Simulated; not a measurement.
System: a free Fr atom, configuration [Rn] 7s1 (high spin). It is put inside a hard spherical wall of varying radius. Level of theory: scalar-relativistic Kohn-Sham, r2SCAN, spin-polarised, spherical densities, finite nucleus. Computed with the in-house radial solver. Wanted, and plotted below: the outer orbital energies (spin up), on a scale that is linear within ±10 eV and logarithmic beyond.

The levels rise as the wall closes in: 7s↑ goes from −2.12 eV at 10 bohr to 135.9 eV at 2.5 bohr and passes zero between 10 and 5 bohr. On compression 6d↑ drops below 7p↑ between 10 and 5 bohr and 6d↑ drops below 7s↑ between 10 and 5 bohr; in each crossing pair the level of higher l rises less. The fastest to rise is 7p↑ (by 171.9 eV), the slowest 5d↑ (by 38.4 eV): the wall presses hardest on the most extended orbitals.

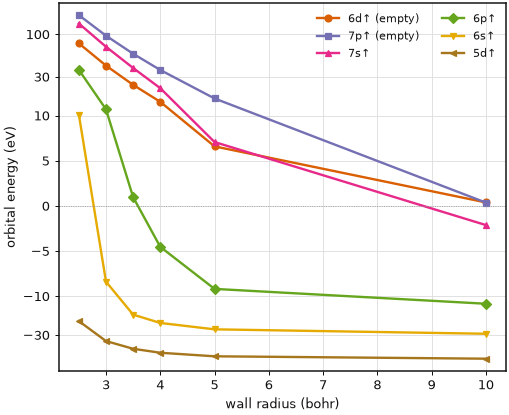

Time and hardware: 6 timed runs behind this took 0.31 to 0.38 s of wall time each (median 0.34 s), on one thread (processor not recorded).
